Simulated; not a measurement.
Geometry relaxation of Si2H4OF2 (charge +1)

Si2H4OF2, charge +1, multiplicity 2, computed with HF/3-21G, UHF.

The geometry was optimised with HF/3-21G. Figures and captions count atoms from 1; the log counts them from 0 in places.

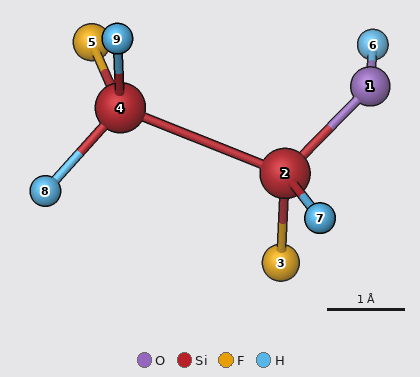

Fig. 1: The input geometry (ball-and-stick view, seen at a tilt; atoms are numbered from 1 in the order of the input).

### Input file
```yaml
basis:
  gaussian:
    orbitals: 3-21G.json
crystal:
  periodic: [false, false, false]
  atoms:
    - symbol: O
      position_ang: [0.921527, 1.788107, -0.381390]
    - symbol: Si
      position_ang: [0.892630, 0.135688, -0.453164]
    - symbol: F
      position_ang: [0.791950, -0.330997, -2.015514]
    - symbol: Si
      position_ang: [-0.912642, -0.807992, 0.682920]
    - symbol: F
      position_ang: [-2.293060, -0.061481, 0.189119]
    - symbol: H
      position_ang: [0.274284, 2.423268, -0.694084]
    - symbol: H
      position_ang: [2.158569, -0.344709, 0.110550]
    - symbol: H
      position_ang: [-1.003774, -2.257183, 0.408800]
    - symbol: H
      position_ang: [-0.741085, -0.590901, 2.135864]
total_charge: 1
magnetization:
  spin_polarized: true
  initial_magnetization: 1
hamiltonian:
  xc: hf
relax: {}
```

Run on 1 thread of Intel Xeon (Granite Rapids), 16 GiB of memory available, shared host.

Command:
```bash
dft run run.yaml --threads 1 --pin off --max-ram 3480MiB --events-out events.jsonl --progress --plain --runs-dir runs
```

### What the program printed
```
The last accepted step is kept in runs//last_step.txt (removed where the run ends without a failure and the disk answers)
Functional definition: HF
  name "HF"
  exchange = exact_x
  correlation = 0
678 factors; integrals over basis functions are off by at most 2.6e-4 eV
mean field evaluation 1: about -23098.4897 eV, gradient 4.5e1 eV
mean field evaluation 2: about -23098.4946 eV, gradient 4.5e1 eV
mean field evaluation 4: about -23105.8903 eV, gradient 2.2e0 eV
mean field evaluation 8: about -23105.9814 eV, gradient 3.8e-1 eV
mean field evaluation 16: about -23106.0494 eV, gradient 5.4e-1 eV
mean field evaluation 32: about -23105.8167 eV, gradient 1.5e0 eV
mean field evaluation 64: about -23105.9973 eV, gradient 4.4e-1 eV
mean field evaluation 96: about -23105.7156 eV, gradient 1.4e0 eV
mean field evaluation 128: about -23105.7256 eV, gradient 8.4e-1 eV
mean field -23106.05855776 eV, -849.1319901486 hartree, gradient 1.7e-6 eV, S^2 0.783891; 1 other end points of the search recorded, 0 dependent functions left out
the calculation of the forces begins
reference -23106.05855776 eV, -849.1319901486 hartree; 29, 28 occupied and 32, 33 virtual orbitals, 678 factors
relax step   1: F+E_penalty+E_count = -23106.05855776 eV  Δ(F+E_penalty+E_count) = +0.000e0 eV  max|allowed force component| = 3.146e0 eV/Å  Δτ_max = 0.0000 Å  (237 SCF iters, accepted)
these checks for a lower state are left out or cut short: starts, cluster_reference, orbital_swaps, neighbouring_geometries, increment
678 factors; integrals over basis functions are off by at most 2.6e-4 eV
mean field evaluation 160: about -23106.6067 eV, gradient 6.0e-1 eV
mean field -23106.62378004 eV, -849.1527616844 hartree, gradient 2.2e-5 eV, S^2 0.778743; 0 other end points of the search recorded, 0 dependent functions left out
[... from here on the field's lines of each further geometry are left out, up to the last ...]
relax step   2: F+E_penalty+E_count = -23106.62378004 eV  Δ(F+E_penalty+E_count) = -5.652e-1 eV  max|allowed force component| = 1.062e0 eV/Å  Δτ_max = 0.1946 Å  (60 SCF iters, accepted)
relax step   3: F+E_penalty+E_count = -23106.71366422 eV  Δ(F+E_penalty+E_count) = -8.988e-2 eV  max|allowed force component| = 9.202e-1 eV/Å  Δτ_max = 0.1092 Å  (78 SCF iters, accepted)
relax step   4: F+E_penalty+E_count = -23106.76441426 eV  Δ(F+E_penalty+E_count) = -5.075e-2 eV  max|allowed force component| = 1.123e0 eV/Å  Δτ_max = 0.1958 Å  (82 SCF iters, accepted)
relax step   5: F+E_penalty+E_count = -23106.84416035 eV  Δ(F+E_penalty+E_count) = -7.975e-2 eV  max|allowed force component| = 2.827e0 eV/Å  Δτ_max = 0.1946 Å  (54 SCF iters, accepted)
relax step   6: F+E_penalty+E_count = -23107.03456892 eV  Δ(F+E_penalty+E_count) = -1.904e-1 eV  max|allowed force component| = 2.522e0 eV/Å  Δτ_max = 0.1958 Å  (36 SCF iters, accepted)
relax step   7: F+E_penalty+E_count = -23106.79415240 eV  Δ(F+E_penalty+E_count) = +2.404e-1 eV  max|allowed force component| = 6.167e0 eV/Å  Δτ_max = 0.1951 Å  (32 SCF iters, rejected (line search))
relax step   8: F+E_penalty+E_count = -23107.20632833 eV  Δ(F+E_penalty+E_count) = -1.718e-1 eV  max|allowed force component| = 9.196e-1 eV/Å  Δτ_max = 0.0933 Å  (35 SCF iters, accepted)
relax step   9: F+E_penalty+E_count = -23107.26009581 eV  Δ(F+E_penalty+E_count) = -5.377e-2 eV  max|allowed force component| = 4.217e-1 eV/Å  Δτ_max = 0.0974 Å  (34 SCF iters, accepted)
relax step  10: F+E_penalty+E_count = -23107.28433786 eV  Δ(F+E_penalty+E_count) = -2.424e-2 eV  max|allowed force component| = 3.310e-1 eV/Å  Δτ_max = 0.0909 Å  (31 SCF iters, accepted)
relax step  11: F+E_penalty+E_count = -23107.29711693 eV  Δ(F+E_penalty+E_count) = -1.278e-2 eV  max|allowed force component| = 3.586e-1 eV/Å  Δτ_max = 0.1396 Å  (34 SCF iters, accepted)
relax step  12: F+E_penalty+E_count = -23107.30268658 eV  Δ(F+E_penalty+E_count) = -5.570e-3 eV  max|allowed force component| = 1.574e-1 eV/Å  Δτ_max = 0.0273 Å  (29 SCF iters, accepted)
relax step  13: F+E_penalty+E_count = -23107.30954461 eV  Δ(F+E_penalty+E_count) = -6.858e-3 eV  max|allowed force component| = 1.255e-1 eV/Å  Δτ_max = 0.0803 Å  (27 SCF iters, accepted)
relax step  14: F+E_penalty+E_count = -23107.31191259 eV  Δ(F+E_penalty+E_count) = -2.368e-3 eV  max|allowed force component| = 2.208e-1 eV/Å  Δτ_max = 0.1515 Å  (35 SCF iters, accepted)
relax step  15: F+E_penalty+E_count = -23107.31537886 eV  Δ(F+E_penalty+E_count) = -3.466e-3 eV  max|allowed force component| = 1.063e-1 eV/Å  Δτ_max = 0.0608 Å  (27 SCF iters, accepted)
relax step  16: F+E_penalty+E_count = -23107.31842393 eV  Δ(F+E_penalty+E_count) = -3.045e-3 eV  max|allowed force component| = 1.219e-1 eV/Å  Δτ_max = 0.0647 Å  (27 SCF iters, accepted)
relax step  17: F+E_penalty+E_count = -23107.31940840 eV  Δ(F+E_penalty+E_count) = -9.845e-4 eV  max|allowed force component| = 1.662e-1 eV/Å  Δτ_max = 0.1021 Å  (35 SCF iters, accepted)
relax step  18: F+E_penalty+E_count = -23107.32062768 eV  Δ(F+E_penalty+E_count) = -1.219e-3 eV  max|allowed force component| = 9.514e-2 eV/Å  Δτ_max = 0.0252 Å  (29 SCF iters, accepted)
relax step  19: F+E_penalty+E_count = -23107.32111166 eV  Δ(F+E_penalty+E_count) = -4.840e-4 eV  max|allowed force component| = 5.258e-2 eV/Å  Δτ_max = 0.0078 Å  (29 SCF iters, accepted)
relax step  20: F+E_penalty+E_count = -23107.32143719 eV  Δ(F+E_penalty+E_count) = -3.255e-4 eV  max|allowed force component| = 4.300e-2 eV/Å  Δτ_max = 0.0236 Å  (27 SCF iters, accepted)
relax step  21: F+E_penalty+E_count = -23107.32151302 eV  Δ(F+E_penalty+E_count) = -7.582e-5 eV  max|allowed force component| = 2.963e-2 eV/Å  Δτ_max = 0.0086 Å  (29 SCF iters, accepted)
relax step  22: F+E_penalty+E_count = -23107.32155521 eV  Δ(F+E_penalty+E_count) = -4.220e-5 eV  max|allowed force component| = 1.418e-2 eV/Å  Δτ_max = 0.0068 Å  (29 SCF iters, accepted)
relax step  23: F+E_penalty+E_count = -23107.32160006 eV  Δ(F+E_penalty+E_count) = -4.485e-5 eV  max|allowed force component| = 2.020e-2 eV/Å  Δτ_max = 0.0088 Å  (29 SCF iters, accepted)
relax step  24: F+E_penalty+E_count = -23107.32164309 eV  Δ(F+E_penalty+E_count) = -4.303e-5 eV  max|allowed force component| = 1.997e-2 eV/Å  Δτ_max = 0.0082 Å  (28 SCF iters, accepted)
relax step  25: F+E_penalty+E_count = -23107.32163478 eV  Δ(F+E_penalty+E_count) = +8.314e-6 eV  max|allowed force component| = 1.600e-2 eV/Å  Δτ_max = 0.0075 Å  (29 SCF iters, rejected (line search))
relax step  26: F+E_penalty+E_count = -23107.32166890 eV  Δ(F+E_penalty+E_count) = -2.581e-5 eV  max|allowed force component| = 1.008e-2 eV/Å  Δτ_max = 0.0037 Å  (29 SCF iters, accepted)
relax step  27: F+E_penalty+E_count = -23107.32167001 eV  Δ(F+E_penalty+E_count) = -1.108e-6 eV  max|allowed force component| = 1.921e-2 eV/Å  Δτ_max = 0.0080 Å  (29 SCF iters, accepted)
relax step  28: F+E_penalty+E_count = -23107.32169648 eV  Δ(F+E_penalty+E_count) = -2.647e-5 eV  max|allowed force component| = 1.118e-2 eV/Å  Δτ_max = 0.0052 Å  (29 SCF iters, accepted)
the calculation of the forces begins
reference -23107.32170440 eV, -849.1784099315 hartree; 29, 28 occupied and 32, 33 virtual orbitals, 678 factors
relax step  29: F+E_penalty+E_count = -23107.32170440 eV  Δ(F+E_penalty+E_count) = -7.917e-6 eV  max|allowed force component| = 9.000e-3 eV/Å  Δτ_max = 0.0020 Å  (30 SCF iters, accepted)
```

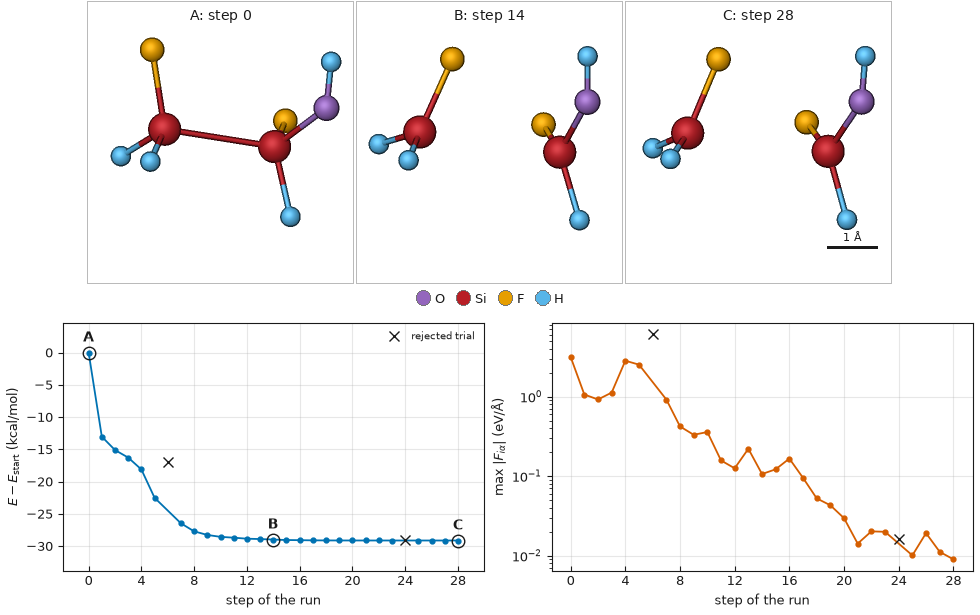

Fig. 2: Frames of the relaxation (ball-and-stick view, seen at a tilt) above the curves, on which the letters mark them (the first geometry is step 0 here and step 1 in the log).

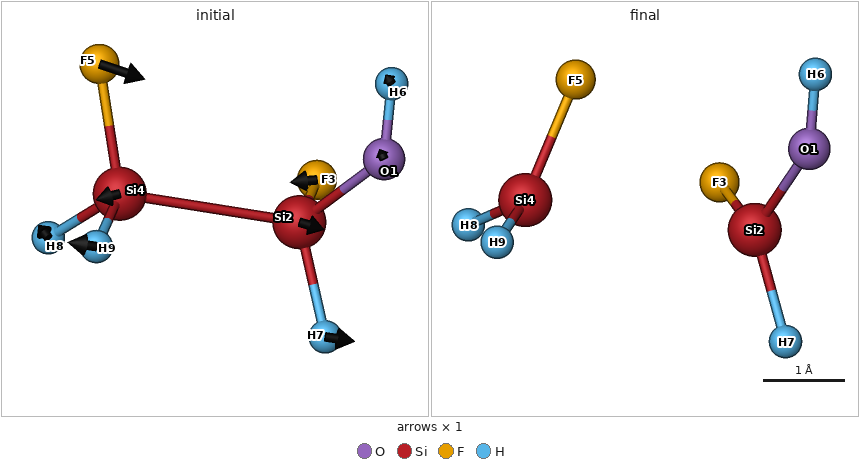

Fig. 3: Before (left) and after (right) the relaxation, at one scale (ball-and-stick view, seen at a tilt). The black arrows give the displacements, at true length. F5 moves most after the best rigid fit: 0.61 Å. Largest moves by element: F 0.61 Å, H 0.39 Å, Si 0.33 Å, O 0.14 Å. Among the contacts that change: Si2–Si4 2.332 → 2.962 Å, O1–Si2 1.654 → 1.588 Å, Si2–F3 1.634 → 1.602 Å, Si2–H7 1.467 → 1.445 Å. Among the angles that change: H8–Si4–H9 109.5° → 124.7°, Si2–O1–H6 129.5° → 143.8°, O1–Si2–H7 107.2° → 118.6°. After 28 geometry steps the energy has fallen by 29.1 kcal/mol. The largest force component goes from 3.1 to 0.009 eV/Å. The line search rejected the trial steps at points 6, 24 (counted from 0) and went back. (Atoms are counted from 1 in the order of the input.)

```
678 factors; integrals over basis functions are off by at most 2.8e-4 eV
mean field -23107.32170440 eV, -849.1784099315 hartree, gradient 6.1e-5 eV, S^2 0.752611; 1 other end points of the search recorded, 0 dependent functions left out
the calculation of the forces begins
reference -23107.32170440 eV, -849.1784099315 hartree; 29, 28 occupied and 32, 33 virtual orbitals, 678 factors
Total energy: -23107.32170440 eV, -849.1784099315 hartree
Atom 0 at     0.788470     1.798771    -0.445250 Å, force     0.001331    -0.007481     0.001301 eV/Å
Atom 1 at     1.175036     0.264021    -0.574619 Å, force    -0.003164     0.009000    -0.001293 eV/Å
Atom 2 at     0.569164    -0.533007    -1.825245 Å, force     0.001906    -0.001855     0.001481 eV/Å
Atom 3 at    -1.059751    -0.999220     0.902361 Å, force    -0.001589     0.000640    -0.000005 eV/Å
Atom 4 at    -1.761708     0.197207     0.048574 Å, force     0.000548     0.000054     0.000882 eV/Å
Atom 5 at     0.128953     2.455579    -0.685998 Å, force     0.000838     0.000659    -0.000385 eV/Å
Atom 6 at     2.459530    -0.170752    -0.074974 Å, force    -0.000663    -0.000236    -0.001099 eV/Å
Atom 7 at    -1.194359    -2.320019     0.302379 Å, force     0.000337    -0.000846    -0.000198 eV/Å
Atom 8 at    -1.016935    -0.738780     2.335873 Å, force     0.000455     0.000065    -0.000684 eV/Å
Dipole moment:     0.351669    -0.262450     0.661527 e Å
```

### Trajectory as extended XYZ (Å, eV, eV/Å), 11 of the 29 frames kept, from step=1 to step=29
```
9
Properties=species:S:1:pos:R:3:forces:R:3 step=1 energy=-23106.05856
O     0.9215    1.7881   -0.3814   -0.4108   1.0201   0.7750
Si    0.8926    0.1357   -0.4532    2.2531  -3.1455  -1.6842
F     0.7920   -0.3310   -2.0155   -0.2479   0.4734   0.6324
Si   -0.9126   -0.8080    0.6829   -2.8735  -0.6156   1.7577
F    -2.2931   -0.0615    0.1891    0.9458  -0.0330  -0.0812
H     0.2743    2.4233   -0.6941   -0.4347   1.5931  -0.6441
H     2.1586   -0.3447    0.1105   -0.1698   0.1571   0.1277
H    -1.0038   -2.2572    0.4088    0.5493   0.2292  -0.5383
H    -0.7411   -0.5909    2.1359    0.3884   0.3211  -0.3451
9
Properties=species:S:1:pos:R:3:forces:R:3 step=4 energy=-23106.76441
O     0.6323    1.6249   -0.2057    0.2993  -1.1078  -0.1600
Si    1.0551   -0.0212   -0.5231   -0.0428   1.1232  -0.3631
F     0.9234   -0.2569   -2.1212    0.0211  -0.0049   0.4487
Si   -1.0060   -0.8223    0.7986   -0.7143   0.5873  -0.2748
F    -2.0747    0.2001    0.0804    0.5648  -0.6244   0.3360
H     0.0143    2.2538   -0.6390   -0.0643  -0.0638   0.0631
H     2.3758   -0.3358    0.0177   -0.0796   0.0242   0.0071
H    -1.1057   -2.2218    0.3949   -0.0769   0.0045  -0.0883
H    -0.7262   -0.4670    2.1805    0.0926   0.0616   0.0312
9
Properties=species:S:1:pos:R:3:forces:R:3 step=7 energy=-23106.79415 accepted=F
O     0.6373    1.4928   -0.2179   -3.9396   6.1666   1.3061
Si    1.2310    0.1790   -0.6208    3.0356  -6.0662  -1.9778
F     0.9315   -0.2719   -2.1346    0.1505  -0.0527   0.3473
Si   -1.1241   -0.8154    0.8559    1.5843  -1.8842   0.9584
F    -1.8592    0.2538   -0.0514   -0.9317   1.4269  -0.8615
H    -0.2039    1.9526   -0.4188    0.8882   0.1689   0.3672
H     2.4831   -0.2693   -0.0352   -0.1331   0.0125  -0.1338
H    -1.3146   -2.2107    0.4122   -0.2110   0.3681   0.3421
H    -0.6928   -0.3570    2.1935   -0.4433  -0.1399  -0.3481
9
Properties=species:S:1:pos:R:3:forces:R:3 step=9 energy=-23107.26010
O     0.5932    1.5356   -0.2109   -0.0563   0.1517   0.1539
Si    1.2616    0.1416   -0.6316    0.0357  -0.0981  -0.2669
F     0.9830   -0.2725   -2.1548    0.0920  -0.1374   0.1373
Si   -1.1089   -0.8482    0.8560    0.4217  -0.3634   0.0704
F    -1.8634    0.2784   -0.0243   -0.1569   0.1388  -0.0879
H    -0.2018    2.0233   -0.4545    0.0175   0.1566  -0.0042
H     2.5328   -0.2644   -0.0590   -0.1218   0.0377  -0.0274
H    -1.3792   -2.2316    0.4681   -0.1179   0.1338   0.0593
H    -0.7288   -0.4082    2.1941   -0.1139  -0.0198  -0.0345
9
Properties=species:S:1:pos:R:3:forces:R:3 step=12 energy=-23107.30269
O     0.6698    1.6788   -0.2981   -0.0182  -0.1574  -0.0628
Si    1.2312    0.2158   -0.6191   -0.0004  -0.0045  -0.0645
F     0.8494   -0.3998   -2.0463    0.0144   0.0206   0.0897
Si   -1.0680   -0.9390    0.8610   -0.0307   0.0224   0.0218
F    -1.7763    0.2405   -0.0106    0.0280  -0.0225   0.0160
H    -0.0967    2.2086   -0.5453    0.0159   0.0930   0.0428
H     2.4830   -0.2126   -0.0348   -0.0149   0.0368  -0.0119
H    -1.4191   -2.2897    0.4375    0.0317   0.0269  -0.0059
H    -0.7847   -0.5487    2.2387   -0.0258  -0.0153  -0.0252
9
Properties=species:S:1:pos:R:3:forces:R:3 step=15 energy=-23107.31538
O     0.7215    1.7388   -0.3880   -0.0729   0.0720  -0.0448
Si    1.2009    0.2392   -0.5998    0.0033  -0.0479  -0.0654
F     0.6965   -0.5271   -1.9138    0.0117   0.0947   0.1063
Si   -1.0637   -0.9756    0.8803    0.0684  -0.0648   0.0586
F    -1.7261    0.2318    0.0127   -0.0593   0.0534  -0.0293
H     0.0122    2.3595   -0.5877    0.0671  -0.0858   0.0037
H     2.4858   -0.1494   -0.0662    0.0045  -0.0319  -0.0086
H    -1.3309   -2.3072    0.3500    0.0132   0.0212   0.0068
H    -0.9079   -0.6561    2.2957   -0.0359  -0.0108  -0.0274
9
Properties=species:S:1:pos:R:3:forces:R:3 step=18 energy=-23107.32063
O     0.7787    1.7864   -0.4339   -0.0873   0.0951  -0.0020
Si    1.1863    0.2603   -0.5842    0.0714  -0.0649   0.0117
F     0.5932   -0.5358   -1.8400   -0.0211  -0.0049  -0.0172
Si   -1.0562   -0.9915    0.8974   -0.0353  -0.0649   0.0721
F    -1.7389    0.2080    0.0306    0.0089   0.0113  -0.0034
H     0.0881    2.4229   -0.6450    0.0494  -0.0245   0.0015
H     2.4759   -0.1639   -0.0881   -0.0143   0.0012   0.0010
H    -1.2268   -2.3201    0.3143    0.0229   0.0728   0.0301
H    -1.0119   -0.7123    2.3321    0.0054  -0.0212  -0.0939
9
Properties=species:S:1:pos:R:3:forces:R:3 step=21 energy=-23107.32151
O     0.7856    1.7969   -0.4486   -0.0084  -0.0296  -0.0015
Si    1.1817    0.2640   -0.5787    0.0038   0.0116   0.0026
F     0.5785   -0.5421   -1.8247   -0.0041   0.0101   0.0058
Si   -1.0585   -0.9974    0.9033   -0.0021   0.0097  -0.0115
F    -1.7394    0.2130    0.0498    0.0025  -0.0083   0.0012
H     0.1048    2.4374   -0.6745    0.0047   0.0075  -0.0051
H     2.4688   -0.1627   -0.0799    0.0024   0.0002   0.0008
H    -1.2109   -2.3142    0.2990   -0.0013  -0.0019  -0.0028
H    -1.0221   -0.7412    2.3373    0.0024   0.0008   0.0105
9
Properties=species:S:1:pos:R:3:forces:R:3 step=23 energy=-23107.32160
O     0.7883    1.7990   -0.4503   -0.0201   0.0083  -0.0021
Si    1.1786    0.2649   -0.5750    0.0127  -0.0202  -0.0056
F     0.5717   -0.5410   -1.8196    0.0008   0.0068   0.0065
Si   -1.0587   -0.9985    0.9033   -0.0035   0.0091  -0.0064
F    -1.7465    0.2099    0.0533    0.0026  -0.0052   0.0035
H     0.1145    2.4437   -0.6849    0.0067   0.0078   0.0006
H     2.4653   -0.1638   -0.0766    0.0007  -0.0019   0.0003
H    -1.2037   -2.3140    0.2947   -0.0007  -0.0054  -0.0004
H    -1.0211   -0.7465    2.3383    0.0006   0.0006   0.0034
9
Properties=species:S:1:pos:R:3:forces:R:3 step=26 energy=-23107.32167
O     0.7882    1.7992   -0.4465   -0.0101   0.0001  -0.0048
Si    1.1767    0.2646   -0.5740    0.0035   0.0020  -0.0009
F     0.5704   -0.5352   -1.8227    0.0010  -0.0022   0.0004
Si   -1.0589   -0.9990    0.9027   -0.0073  -0.0016   0.0026
F    -1.7558    0.2031    0.0522    0.0018   0.0000   0.0000
H     0.1230    2.4499   -0.6894    0.0072   0.0013   0.0052
H     2.4620   -0.1679   -0.0746   -0.0007  -0.0006  -0.0003
H    -1.1995   -2.3172    0.2983    0.0025   0.0001   0.0000
H    -1.0177   -0.7438    2.3373    0.0021   0.0009  -0.0023
9
Properties=species:S:1:pos:R:3:forces:R:3 step=29 energy=-23107.32170
O     0.7885    1.7988   -0.4452    0.0013  -0.0075   0.0013
Si    1.1750    0.2640   -0.5746   -0.0032   0.0090  -0.0013
F     0.5692   -0.5330   -1.8252    0.0019  -0.0019   0.0015
Si   -1.0598   -0.9992    0.9024   -0.0016   0.0006   0.0000
F    -1.7617    0.1972    0.0486    0.0005   0.0001   0.0009
H     0.1290    2.4556   -0.6860    0.0008   0.0007  -0.0004
H     2.4595   -0.1708   -0.0750   -0.0007  -0.0002  -0.0011
H    -1.1944   -2.3200    0.3024    0.0003  -0.0008  -0.0002
H    -1.0169   -0.7388    2.3359    0.0005   0.0001  -0.0007
```

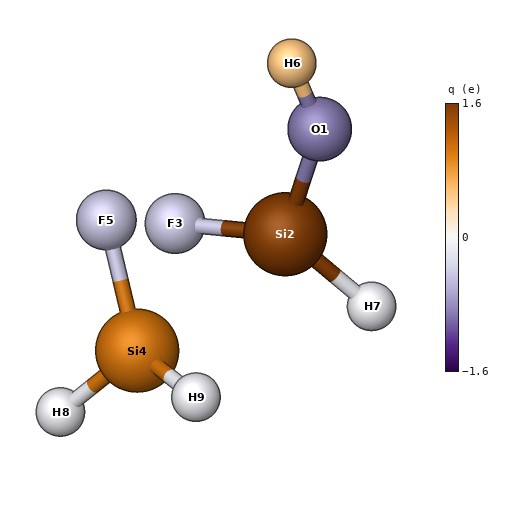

Fig. 4: Mulliken charges, as the colour of each atom (ball-and-stick view, seen at a tilt; atoms are numbered from 1 in the order of the input; Mulliken charges depend strongly on the basis). By element: O −0.89, Si +1.06 to +1.56, F −0.47 to −0.46 and H −0.11 to +0.52 e.

### Results in brief

```csv
quantity,value
outcome,converged
total energy,−849.178410 hartree
basis functions,61
largest force,0.010 eV/Å
⟨S²⟩,0.753
SCF solution under orbital rotations,stable
wall time,24 s
peak memory,0.17 GiB
```
